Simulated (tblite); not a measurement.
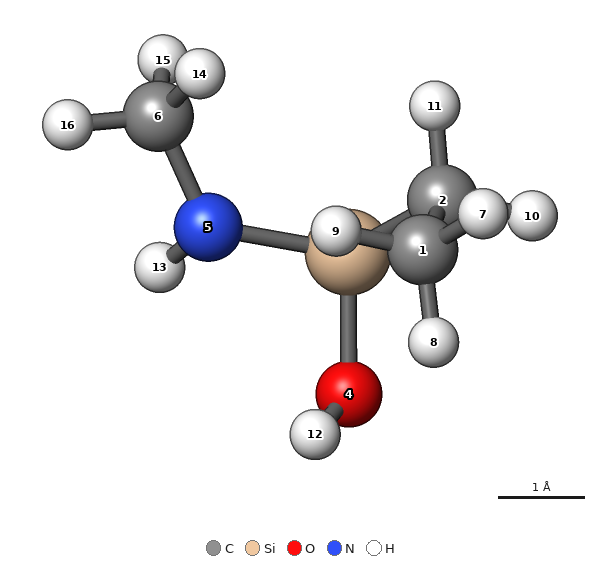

Figure 1. The input geometry (ball-and-stick view, seen at a tilt; atoms are numbered from 1 in the order of the input).

C₃H₁₀NOSi: geometry relaxation (part 1 of 4)

System: C₃H₁₀NOSi, multiplicity 2, SMILES CC[Si](O)NC.
Method: GFN2-xTB geometry optimisation, gas phase (tblite 0.8.0).

It belongs to a series of runs on one base structure; here: H removed from Si.

**The input**
```
{"job": {"kind": "relax", "xc": "GFN2-xTB", "basis": "xTB"}, "charge": 0, "multiplicity": 2}
C     -1.849900    -0.797800     0.111600
C     -0.511600    -1.282100     0.604900
Si     0.988400    -0.779100    -0.387300
O      0.854200    -1.184300    -1.995400
N      1.104100     0.914500    -0.482700
C      1.206700     1.816500     0.644800
H     -2.657300    -1.156700     0.761900
H     -2.057100    -1.149100    -0.897800
H     -1.903600     0.296100     0.101800
H     -0.536500    -2.382900     0.662500
H     -0.373600    -0.943000     1.644400
H      0.175500    -0.705300    -2.481200
H      1.841100     1.142700    -1.142100
H      0.362400     1.710500     1.323300
H      2.132000     1.654100     1.212800
H      1.217700     2.854900     0.307200
```

The first line tells a small driver script what to run in tblite; the rest is the geometry in Å.

Hardware: 1 CPU thread, shared host.

Command:
```bash
OMP_NUM_THREADS=1 python <driver script> task.json out
```

**What the program printed**
```
step      E/eV     max force
  0    -550.33947    1.657
  1    -550.40757    0.485
  2    -550.41839    0.360
  3    -550.43136    0.292
  4    -550.44531    0.364
  5    -550.45645    0.308
  6    -550.46543    0.231
  7    -550.47122    0.189
  8    -550.47399    0.122
  9    -550.47536    0.074
 10    -550.47634    0.074
 11    -550.47735    0.086
 12    -550.47836    0.089
 13    -550.47935    0.074
 14    -550.48043    0.082
 15    -550.48164    0.102
 16    -550.48281    0.095
 17    -550.48382    0.084
 18    -550.48481    0.077
 19    -550.48621    0.107
 20    -550.48839    0.151
 21    -550.49088    0.149
 22    -550.49272    0.092
 23    -550.49397    0.082
 24    -550.49489    0.094
 25    -550.49595    0.090
 26    -550.49727    0.106
 27    -550.49843    0.087
 28    -550.49936    0.089
 29    -550.50025    0.085
 30    -550.50130    0.075
 31    -550.50224    0.069
 32    -550.50287    0.056
 33    -550.50331    0.052
 34    -550.50370    0.057
 35    -550.50405    0.054
 36    -550.50435    0.057
 37    -550.50460    0.044
 38    -550.50489    0.045
 39    -550.50527    0.051
 40    -550.50565    0.056
 41    -550.50595    0.048
 42    -550.50618    0.035
 43    -550.50645    0.047
 44    -550.50679    0.048
 45    -550.50721    0.062
 46    -550.50760    0.054
 47    -550.50800    0.050
 48    -550.50843    0.049
 49    -550.50889    0.049
 50    -550.50924    0.050
 51    -550.50960    0.051
 52    -550.50999    0.048
 53    -550.51039    0.041
 54    -550.51067    0.032
 55    -550.51082    0.032
 56    -550.51092    0.032
 57    -550.51103    0.027
 58    -550.51119    0.021
 59    -550.51123    0.019
 60    -550.51126    0.018
 61    -550.51129    0.016
 62    -550.51134    0.022
 63    -550.51141    0.022
 64    -550.51146    0.025
 65    -550.51152    0.027
 66    -550.51159    0.027
 67    -550.51169    0.025
 68    -550.51180    0.021
 69    -550.51188    0.027
 70    -550.51194    0.030
 71    -550.51202    0.029
 72    -550.51214    0.025
 73    -550.51230    0.026
 74    -550.51246    0.029
 75    -550.51259    0.029
 76    -550.51268    0.027
 77    -550.51276    0.025
 78    -550.51287    0.021
 79    -550.51296    0.018
 80    -550.51301    0.017
 81    -550.51303    0.016
 82    -550.51308    0.014
 83    -550.51311    0.013
 84    -550.51313    0.009
```

**Trajectory as extended XYZ (Å, eV, eV/Å), 50 of the 85 frames kept, from step=0 to step=84**
```
16
Properties=species:S:1:pos:R:3:forces:R:3 step=0 energy=-550.33947
C    -1.8499   -0.7978    0.1116   -0.6590   0.4290  -0.1580
C    -0.5116   -1.2821    0.6049   -0.1710  -0.7670   1.1890
Si    0.9884   -0.7791   -0.3873    0.2820  -1.1980  -1.1090
O     0.8542   -1.1843   -1.9954   -0.1010   0.1120   0.5660
N     1.1041    0.9145   -0.4827    0.5040   1.4260   0.1370
C     1.2067    1.8165    0.6448    0.1780   0.1260   0.1070
H    -2.6573   -1.1567    0.7619    0.1660   0.0380  -0.1210
H    -2.0571   -1.1491   -0.8978    0.0370  -0.0370  -0.0080
H    -1.9036    0.2961    0.1018    0.0730  -0.1600  -0.0130
H    -0.5365   -2.3829    0.6625   -0.0240   0.2750  -0.0120
H    -0.3736   -0.9430    1.6444   -0.0600  -0.0860  -0.2380
H     0.1755   -0.7053   -2.4812    0.1290  -0.1180  -0.0510
H     1.8411    1.1427   -1.1421   -0.1880   0.2440  -0.1340
H     0.3624    1.7105    1.3233   -0.0290  -0.2460  -0.0900
H     2.1320    1.6541    1.2128   -0.0890  -0.0040   0.0690
H     1.2177    2.8549    0.3072   -0.0480  -0.0340  -0.1330
16
Properties=species:S:1:pos:R:3:forces:R:3 step=2 energy=-550.41839
C    -1.8614   -0.7909    0.1093    0.0300  -0.0280   0.0130
C    -0.5172   -1.2964    0.6270   -0.0570  -0.0140   0.0050
Si    0.9944   -0.7991   -0.4092   -0.0070   0.0290   0.0210
O     0.8499   -1.1830   -1.9867   -0.0740  -0.1410  -0.0990
N     1.1127    0.9358   -0.4797    0.1870  -0.0360  -0.0200
C     1.2118    1.8228    0.6501    0.0660   0.0790   0.0820
H    -2.6550   -1.1557    0.7592   -0.0790   0.0170  -0.0210
H    -2.0563   -1.1502   -0.8985    0.0200  -0.0220  -0.0190
H    -1.9015    0.2946    0.1014    0.0540   0.0580  -0.0130
H    -0.5384   -2.3810    0.6636   -0.1060  -0.1800   0.1010
H    -0.3748   -0.9443    1.6432   -0.0180   0.0010   0.1860
H     0.1795   -0.7090   -2.4829    0.0110  -0.0360  -0.1380
H     1.8395    1.1528   -1.1489   -0.0510   0.3250  -0.1470
H     0.3618    1.7029    1.3202   -0.0030  -0.1910  -0.0790
H     2.1307    1.6543    1.2164    0.0510   0.0370   0.1780
H     1.2165    2.8553    0.3040   -0.0250   0.1010  -0.0490
16
Properties=species:S:1:pos:R:3:forces:R:3 step=3 energy=-550.43136
C    -1.8632   -0.7904    0.1094    0.0950  -0.0320   0.0120
C    -0.5214   -1.3004    0.6329    0.0820   0.0440  -0.0940
Si    0.9962   -0.8023   -0.4149   -0.0980   0.1490   0.2310
O     0.8456   -1.1869   -1.9880   -0.0150  -0.1960  -0.1290
N     1.1197    0.9377   -0.4792    0.2390  -0.0350  -0.0080
C     1.2159    1.8286    0.6553    0.0110  -0.1120  -0.1060
H    -2.6570   -1.1548    0.7578   -0.1130   0.0250  -0.0120
H    -2.0554   -1.1513   -0.8996    0.0260  -0.0040   0.0150
H    -1.8992    0.2966    0.1008    0.0480   0.0060  -0.0120
H    -0.5425   -2.3870    0.6674   -0.1070  -0.1020   0.1110
H    -0.3756   -0.9444    1.6496   -0.0340  -0.0360   0.1050
H     0.1816   -0.7117   -2.4875   -0.0600   0.0150  -0.1850
H     1.8387    1.1670   -1.1567   -0.1210   0.2570  -0.0540
H     0.3616    1.6942    1.3165    0.0070  -0.1290  -0.0530
H     2.1320    1.6556    1.2234    0.0560   0.0740   0.1680
H     1.2152    2.8586    0.3015   -0.0150   0.0780   0.0120
16
Properties=species:S:1:pos:R:3:forces:R:3 step=5 energy=-550.45645
C    -1.8635   -0.7904    0.1107    0.1010  -0.0390   0.0370
C    -0.5260   -1.3094    0.6448    0.1470   0.0730  -0.1130
Si    0.9952   -0.8018   -0.4197   -0.1410   0.1620   0.1520
O     0.8331   -1.2046   -1.9948   -0.0430  -0.0510   0.0580
N     1.1485    0.9407   -0.4775    0.1800  -0.0150  -0.0300
C     1.2264    1.8352    0.6607   -0.0320  -0.2470  -0.1820
H    -2.6669   -1.1506    0.7527   -0.0610   0.0630  -0.0370
H    -2.0514   -1.1537   -0.9003    0.0480   0.0230   0.0710
H    -1.8908    0.2996    0.0988    0.0370  -0.0920  -0.0040
H    -0.5577   -2.4023    0.6822   -0.0450   0.1350   0.0820
H    -0.3801   -0.9484    1.6665   -0.0520  -0.1040  -0.0970
H     0.1851   -0.7186   -2.5076   -0.0150  -0.0170  -0.1210
H     1.8306    1.2139   -1.1787   -0.1460   0.0640   0.0370
H     0.3622    1.6675    1.3045    0.0650   0.0060  -0.0460
H     2.1364    1.6641    1.2479   -0.0420   0.1480   0.0360
H     1.2116    2.8678    0.2983   -0.0010  -0.1080   0.1560
16
Properties=species:S:1:pos:R:3:forces:R:3 step=7 energy=-550.47122
C    -1.8590   -0.7927    0.1138   -0.0130   0.0050   0.0070
C    -0.5231   -1.3116    0.6477   -0.0250   0.0350   0.0010
Si    0.9878   -0.7934   -0.4185   -0.0030  -0.0190  -0.0730
O     0.8203   -1.2168   -1.9938   -0.0890   0.0750   0.1420
N     1.1751    0.9402   -0.4780   -0.0240  -0.0120  -0.0140
C     1.2327    1.8282    0.6572    0.0080  -0.0450   0.0340
H    -2.6759   -1.1438    0.7469    0.0270   0.0520  -0.0230
H    -2.0457   -1.1542   -0.8969    0.0520  -0.0020   0.0260
H    -1.8829    0.2965    0.0973    0.0330  -0.0420   0.0050
H    -0.5696   -2.4039    0.6964    0.0460   0.1310   0.0000
H    -0.3859   -0.9570    1.6720   -0.0040  -0.0380  -0.0740
H     0.1885   -0.7258   -2.5267    0.0560  -0.0690  -0.0260
H     1.8188    1.2488   -1.1935   -0.0100  -0.0210  -0.0730
H     0.3664    1.6499    1.2935    0.0130   0.0020  -0.0110
H     2.1358    1.6785    1.2652   -0.0530   0.0870  -0.0460
H     1.2089    2.8658    0.3060   -0.0140  -0.1400   0.1260
16
Properties=species:S:1:pos:R:3:forces:R:3 step=9 energy=-550.47536
C    -1.8576   -0.7931    0.1149   -0.0240   0.0280  -0.0210
C    -0.5227   -1.3091    0.6468   -0.0390   0.0270   0.0190
Si    0.9852   -0.7908   -0.4188    0.0460  -0.0310  -0.0020
O     0.8128   -1.2174   -1.9874   -0.0470  -0.0050   0.0260
N     1.1814    0.9391   -0.4794   -0.0450   0.0070  -0.0150
C     1.2339    1.8225    0.6569   -0.0100   0.0080   0.0570
H    -2.6774   -1.1393    0.7445    0.0130   0.0180   0.0120
H    -2.0413   -1.1545   -0.8947    0.0310  -0.0200  -0.0250
H    -1.8791    0.2939    0.0971    0.0210   0.0390  -0.0020
H    -0.5701   -2.3979    0.7000    0.0570   0.0120  -0.0340
H    -0.3874   -0.9608    1.6701    0.0210   0.0380   0.0220
H     0.1914   -0.7307   -2.5340    0.0150  -0.0320  -0.0340
H     1.8142    1.2562   -1.2004    0.0000  -0.0370  -0.0640
H     0.3679    1.6453    1.2905   -0.0370  -0.0460   0.0300
H     2.1338    1.6868    1.2677    0.0290   0.0010  -0.0050
H     1.2074    2.8588    0.3148   -0.0320  -0.0080   0.0360
16
Properties=species:S:1:pos:R:3:forces:R:3 step=10 energy=-550.47634
C    -1.8579   -0.7925    0.1145   -0.0040   0.0280  -0.0200
C    -0.5235   -1.3076    0.6468   -0.0020   0.0250   0.0120
Si    0.9858   -0.7911   -0.4188    0.0310   0.0000   0.0400
O     0.8100   -1.2173   -1.9849   -0.0220  -0.0470  -0.0180
N     1.1814    0.9392   -0.4801   -0.0240   0.0120  -0.0110
C     1.2337    1.8211    0.6582   -0.0180  -0.0040   0.0220
H    -2.6773   -1.1378    0.7444   -0.0010   0.0120   0.0160
H    -2.0395   -1.1550   -0.8948    0.0210  -0.0150  -0.0280
H    -1.8777    0.2942    0.0971    0.0130   0.0510  -0.0100
H    -0.5684   -2.3958    0.6997    0.0450  -0.0140  -0.0340
H    -0.3872   -0.9608    1.6698    0.0170   0.0510   0.0390
H     0.1924   -0.7326   -2.5364   -0.0050  -0.0120  -0.0400
H     1.8132    1.2562   -1.2034   -0.0210  -0.0380  -0.0270
H     0.3672    1.6435    1.2908   -0.0320  -0.0570   0.0350
H     2.1339    1.6888    1.2678    0.0420  -0.0240   0.0100
H     1.2062    2.8566    0.3180   -0.0390   0.0340   0.0150
16
Properties=species:S:1:pos:R:3:forces:R:3 step=12 energy=-550.47836
C    -1.8584   -0.7894    0.1128    0.0450   0.0150   0.0020
C    -0.5247   -1.3034    0.6483    0.0670   0.0120   0.0030
Si    0.9883   -0.7914   -0.4173   -0.0280   0.0450   0.0290
O     0.8026   -1.2206   -1.9808    0.0110  -0.0770  -0.0430
N     1.1805    0.9401   -0.4820    0.0070   0.0050   0.0160
C     1.2326    1.8180    0.6619   -0.0160  -0.0130  -0.0370
H    -2.6772   -1.1336    0.7445   -0.0040   0.0160  -0.0070
H    -2.0344   -1.1569   -0.8965    0.0020   0.0140   0.0010
H    -1.8741    0.2977    0.0960   -0.0080   0.0290  -0.0310
H    -0.5627   -2.3921    0.6974    0.0110  -0.0130  -0.0150
H    -0.3860   -0.9576    1.6718   -0.0030   0.0440   0.0260
H     0.1944   -0.7376   -2.5438   -0.0110   0.0030  -0.0130
H     1.8092    1.2548   -1.2111   -0.0520  -0.0200   0.0480
H     0.3646    1.6354    1.2931    0.0230  -0.0600   0.0190
H     2.1364    1.6912    1.2687    0.0050  -0.0530   0.0010
H     1.2011    2.8543    0.3257   -0.0480   0.0520   0.0010
16
Properties=species:S:1:pos:R:3:forces:R:3 step=14 energy=-550.48043
C    -1.8559   -0.7850    0.1113    0.0520   0.0030   0.0210
C    -0.5221   -1.2984    0.6512    0.0380   0.0010   0.0070
Si    0.9892   -0.7893   -0.4160   -0.0470   0.0060  -0.0670
O     0.7942   -1.2293   -1.9785    0.0110  -0.0240   0.0000
N     1.1799    0.9410   -0.4826   -0.0190  -0.0090   0.0270
C     1.2309    1.8149    0.6645    0.0000   0.0110  -0.0170
H    -2.6769   -1.1273    0.7436    0.0300   0.0290  -0.0370
H    -2.0283   -1.1577   -0.8979    0.0000   0.0410   0.0400
H    -1.8703    0.3035    0.0923   -0.0110  -0.0200  -0.0400
H    -0.5559   -2.3886    0.6942   -0.0110   0.0300   0.0190
H    -0.3850   -0.9512    1.6758   -0.0110   0.0080  -0.0170
H     0.1969   -0.7438   -2.5528    0.0190  -0.0150   0.0410
H     1.8015    1.2536   -1.2174   -0.0230   0.0280   0.0500
H     0.3640    1.6212    1.2965    0.0710  -0.0380  -0.0030
H     2.1387    1.6904    1.2699   -0.0530  -0.0440  -0.0380
H     1.1915    2.8548    0.3346   -0.0450  -0.0070   0.0120
16
Properties=species:S:1:pos:R:3:forces:R:3 step=15 energy=-550.48164
C    -1.8529   -0.7822    0.1110    0.0320   0.0030   0.0190
C    -0.5192   -1.2953    0.6530   -0.0040   0.0010   0.0080
Si    0.9884   -0.7876   -0.4166   -0.0270  -0.0310  -0.0930
O     0.7897   -1.2356   -1.9775    0.0110   0.0090   0.0180
N     1.1790    0.9414   -0.4821   -0.0420  -0.0120   0.0100
C     1.2297    1.8133    0.6654    0.0020   0.0160   0.0090
H    -2.6760   -1.1227    0.7420    0.0450   0.0300  -0.0360
H    -2.0247   -1.1570   -0.8977    0.0050   0.0420   0.0420
H    -1.8685    0.3066    0.0889   -0.0030  -0.0320  -0.0350
H    -0.5522   -2.3860    0.6928   -0.0180   0.0440   0.0390
H    -0.3848   -0.9469    1.6779   -0.0040  -0.0100  -0.0310
H     0.1988   -0.7477   -2.5571    0.0270  -0.0240   0.0560
H     1.7962    1.2535   -1.2195    0.0060   0.0560   0.0290
H     0.3655    1.6115    1.2985    0.0660  -0.0220   0.0000
H     2.1388    1.6884    1.2696   -0.0560  -0.0280  -0.0510
H     1.1844    2.8553    0.3401   -0.0380  -0.0410   0.0160
16
Properties=species:S:1:pos:R:3:forces:R:3 step=17 energy=-550.48382
C    -1.8457   -0.7769    0.1110   -0.0180   0.0140  -0.0100
C    -0.5142   -1.2893    0.6559   -0.0460   0.0050  -0.0050
Si    0.9858   -0.7861   -0.4208    0.0370  -0.0520  -0.0290
O     0.7832   -1.2468   -1.9758    0.0250   0.0180   0.0010
N     1.1749    0.9415   -0.4817   -0.0560   0.0000  -0.0490
C     1.2271    1.8103    0.6669   -0.0160  -0.0200   0.0210
H    -2.6722   -1.1133    0.7380    0.0270   0.0110   0.0070
H    -2.0180   -1.1537   -0.8955    0.0120   0.0110  -0.0050
H    -1.8651    0.3109    0.0809    0.0230   0.0000  -0.0130
H    -0.5466   -2.3794    0.6927   -0.0290   0.0210   0.0630
H    -0.3841   -0.9396    1.6803    0.0210  -0.0150  -0.0200
H     0.2027   -0.7555   -2.5620    0.0040  -0.0130   0.0330
H     1.7868    1.2563   -1.2211    0.0340   0.0770  -0.0020
H     0.3712    1.5933    1.3031   -0.0010  -0.0050   0.0380
H     2.1369    1.6831    1.2664    0.0050   0.0020  -0.0380
H     1.1697    2.8543    0.3504   -0.0230  -0.0540   0.0070
16
Properties=species:S:1:pos:R:3:forces:R:3 step=19 energy=-550.48621
C    -1.8393   -0.7701    0.1101   -0.0300   0.0190  -0.0370
C    -0.5117   -1.2823    0.6579    0.0100   0.0020  -0.0230
Si    0.9860   -0.7881   -0.4264    0.0630   0.0130   0.0850
O     0.7790   -1.2578   -1.9743    0.0510  -0.0200  -0.0460
N     1.1662    0.9419   -0.4858   -0.0140   0.0190  -0.0650
C     1.2225    1.8040    0.6692   -0.0410  -0.0770  -0.0180
H    -2.6664   -1.1023    0.7346   -0.0310  -0.0090   0.0540
H    -2.0100   -1.1493   -0.8938    0.0020  -0.0270  -0.0660
H    -1.8595    0.3157    0.0713    0.0370   0.0600   0.0100
H    -0.5435   -2.3706    0.6982   -0.0470  -0.0380   0.0580
H    -0.3815   -0.9330    1.6809    0.0360   0.0190   0.0130
H     0.2067   -0.7645   -2.5646   -0.0370   0.0160  -0.0130
H     1.7791    1.2654   -1.2219    0.0060   0.0460   0.0120
H     0.3771    1.5736    1.3116   -0.0610  -0.0110   0.0640
H     2.1357    1.6777    1.2595    0.0730   0.0080  -0.0180
H     1.1520    2.8486    0.3622   -0.0160  -0.0200  -0.0090
16
Properties=species:S:1:pos:R:3:forces:R:3 step=21 energy=-550.49088
C    -1.8278   -0.7533    0.1050   -0.0030   0.0040  -0.0370
C    -0.5057   -1.2669    0.6613    0.0850  -0.0250  -0.0210
Si    0.9922   -0.7921   -0.4343    0.0300   0.0970   0.1090
O     0.7735   -1.2824   -1.9737    0.0690  -0.0090  -0.0450
N     1.1445    0.9443   -0.4996    0.0620   0.0250   0.0070
C     1.2089    1.7847    0.6742   -0.0410  -0.0760  -0.0340
H    -2.6552   -1.0782    0.7313   -0.0680   0.0010   0.0490
H    -1.9919   -1.1417   -0.8958   -0.0290  -0.0490  -0.0790
H    -1.8436    0.3315    0.0509    0.0390   0.0700   0.0370
H    -0.5407   -2.3536    0.7154   -0.0700  -0.0820   0.0230
H    -0.3724   -0.9163    1.6828    0.0340   0.0750   0.0180
H     0.2133   -0.7841   -2.5703   -0.0500   0.0220  -0.0300
H     1.7630    1.2896   -1.2235   -0.0540  -0.0250   0.0290
H     0.3855    1.5284    1.3358   -0.0570  -0.0280   0.0180
H     2.1382    1.6662    1.2410    0.0670   0.0100  -0.0350
H     1.1107    2.8328    0.3881   -0.0140  -0.0090  -0.0090
16
Properties=species:S:1:pos:R:3:forces:R:3 step=22 energy=-550.49272
C    -1.8240   -0.7468    0.1021    0.0140  -0.0080  -0.0190
C    -0.5023   -1.2621    0.6622    0.0620  -0.0340  -0.0050
Si    0.9959   -0.7923   -0.4359    0.0020   0.0780   0.0490
O     0.7737   -1.2910   -1.9744    0.0610   0.0300  -0.0120
N     1.1365    0.9455   -0.5052    0.0620   0.0070   0.0510
C     1.2027    1.7759    0.6759   -0.0140  -0.0320  -0.0100
H    -2.6520   -1.0691    0.7313   -0.0410   0.0210   0.0100
H    -1.9859   -1.1397   -0.8984   -0.0350  -0.0340  -0.0390
H    -1.8365    0.3389    0.0439    0.0340   0.0290   0.0390
H    -0.5420   -2.3489    0.7235   -0.0620  -0.0600   0.0040
H    -0.3679   -0.9086    1.6834    0.0260   0.0800  -0.0070
H     0.2148   -0.7910   -2.5720   -0.0310   0.0050  -0.0110
H     1.7567    1.2993   -1.2233   -0.0580  -0.0410   0.0130
H     0.3875    1.5111    1.3457   -0.0280  -0.0350  -0.0190
H     2.1405    1.6620    1.2324    0.0250   0.0100  -0.0450
H     1.0948    2.8257    0.3975   -0.0170  -0.0160   0.0000
16
Properties=species:S:1:pos:R:3:forces:R:3 step=24 energy=-550.49489
C    -1.8219   -0.7439    0.0994    0.0200  -0.0140   0.0120
C    -0.4988   -1.2622    0.6622   -0.0320  -0.0210   0.0100
Si    0.9991   -0.7899   -0.4353   -0.0200  -0.0300  -0.0360
O     0.7795   -1.2919   -1.9760    0.0350   0.0840   0.0220
N     1.1338    0.9462   -0.5063    0.0090  -0.0270   0.0500
C     1.1985    1.7697    0.6768    0.0180   0.0390   0.0340
H    -2.6518   -1.0633    0.7319    0.0210   0.0420  -0.0440
H    -1.9854   -1.1401   -0.9020   -0.0230   0.0080   0.0380
H    -1.8304    0.3440    0.0426    0.0280  -0.0450   0.0210
H    -0.5481   -2.3500    0.7302   -0.0200   0.0070  -0.0040
H    -0.3632   -0.9004    1.6821    0.0110   0.0440  -0.0480
H     0.2137   -0.7942   -2.5711    0.0050  -0.0260   0.0230
H     1.7520    1.3045   -1.2219   -0.0270  -0.0270  -0.0320
H     0.3868    1.5009    1.3508    0.0130  -0.0380  -0.0380
H     2.1433    1.6600    1.2238   -0.0130   0.0110  -0.0190
H     1.0853    2.8198    0.4013   -0.0260  -0.0040   0.0110
```

Timing: the GFN2-xTB geometry optimisation behind this (16 atoms in its input) took 0.38 s of wall time on one thread of Arm Neoverse V2, with a peak memory of 0.18 GiB. The machine was shared with other jobs, which can slow a run.
